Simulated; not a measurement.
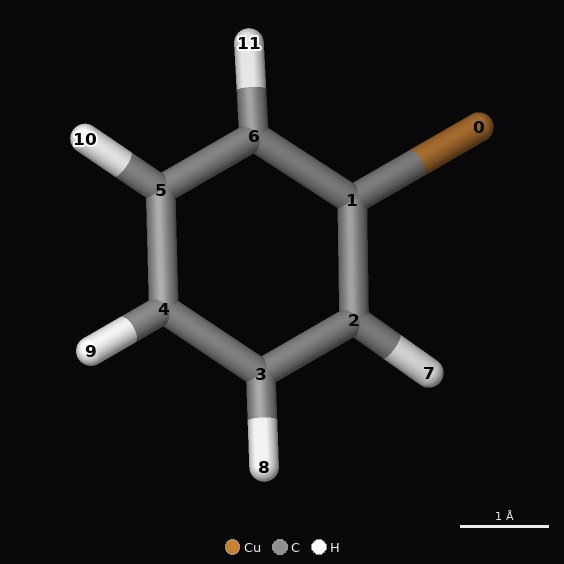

The picture shows the input geometry. Atoms are numbered from 0, in the order of the input.

The calculation was set up as follows.

```yaml
crystal:
  periodic: [false, false, false]
  atoms:
    - {symbol: Cu, position_ang: [-0.828391, -3.067373, -0.602321]}
    - {symbol: C, position_ang: [-0.341429, -1.280794, -0.249314]}
    - {symbol: C, position_ang: [-0.633052, -0.685563, 0.979434]}
    - {symbol: C, position_ang: [-0.274465, 0.631113, 1.240200]}
    - {symbol: C, position_ang: [0.383611, 1.379314, 0.276268]}
    - {symbol: C, position_ang: [0.680755, 0.803358, -0.949299]}
    - {symbol: C, position_ang: [0.321622, -0.513414, -1.208824]}
    - {symbol: H, position_ang: [-1.146958, -1.245525, 1.753277]}
    - {symbol: H, position_ang: [-0.511663, 1.072605, 2.202616]}
    - {symbol: H, position_ang: [0.663724, 2.406974, 0.479318]}
    - {symbol: H, position_ang: [1.195492, 1.380453, -1.710501]}
    - {symbol: H, position_ang: [0.567656, -0.936348, -2.176854]}
basis:
  gaussian: {orbitals: def2-SVP}
hamiltonian: {xc: {name: r2SCAN}}
md: {timestep: 1 fs, n_steps: 30, ensemble: nve, temperature: 1000, initial_velocities: maxwell_boltzmann, seed: 20}
```

It was started with:

```sh
dft run in.yaml --threads 2 --pin off --events-out ev --progress --plain --max-ram 32768MiB --backend cpu
```

What the program printed (its end):

```
mean field -50927.43859484 eV, -1871.5488485028 hartree, gradient 1.9e-5 eV, S^2 0.000000; 0 other end points of the search recorded, 0 dependent functions left out
the calculation of the forces begins
reference -50927.43861028 eV, -1871.5488490702 hartree; 35, 35 occupied and 105, 105 virtual orbitals, 1622 factors
1622 factors; their error is unknown
mean field -50927.43859484 eV, -1871.5488485028 hartree, gradient 2.2e-5 eV, S^2 0.000000; 1 other end points of the search recorded, 0 dependent functions left out
the calculation of the forces begins
reference -50927.43861028 eV, -1871.5488490702 hartree; 35, 35 occupied and 105, 105 virtual orbitals, 1622 factors
md step    30: t =    30.00 fs  T =   403.1 K  F+E_penalty+E_count = -50927.43859484 eV  E_kin = 0.521035 eV  conserved = -50926.91756022 eV  (55 SCF iters)
Total energy: -50927.43861028 eV, -1871.5488490702 hartree
Atom 0 at    -0.881065    -3.150069    -0.564996 Å, force     0.670719     1.534533    -0.083960 eV/Å
Atom 1 at    -0.220541    -1.277076    -0.364844 Å, force    -0.578354    -0.120856    -1.042384 eV/Å
Atom 2 at    -0.544975    -0.694756     0.838280 Å, force     0.039540     0.325581     1.539917 eV/Å
Atom 3 at    -0.280713     0.671654     1.223280 Å, force    -1.109538    -3.398033    -0.917025 eV/Å
Atom 4 at     0.346863     1.476613     0.322631 Å, force     0.706163     1.621852     1.522627 eV/Å
Atom 5 at     0.766857     0.902292    -0.876259 Å, force    -0.526100     2.109393     0.393018 eV/Å
Atom 6 at     0.345241    -0.330769    -1.253899 Å, force     1.164003    -2.817454    -2.832844 eV/Å
Atom 7 at    -0.975142    -1.377909     1.563276 Å, force    -0.344503     0.158615     0.688768 eV/Å
Atom 8 at    -0.695378     0.866784     2.178921 Å, force    -0.117878     1.101755     1.167214 eV/Å
Atom 9 at     0.556007     2.529169     0.687780 Å, force     0.071877    -0.926020    -0.970592 eV/Å
Atom 10 at     1.280839     1.574358    -1.533716 Å, force     0.467784     0.191643    -0.910227 eV/Å
Atom 11 at     0.637516    -0.633391    -2.326945 Å, force    -0.443713     0.218992     1.445488 eV/Å
Dipole moment:    -0.244985    -0.610424    -0.014568 e Å
```

Self-consistency was reached.

Time and hardware: the calculation behind this (12 atoms in its input) took 2.7 min of wall time on 2 threads of AMD EPYC 7R13. The host was shared, and the program was a development build.
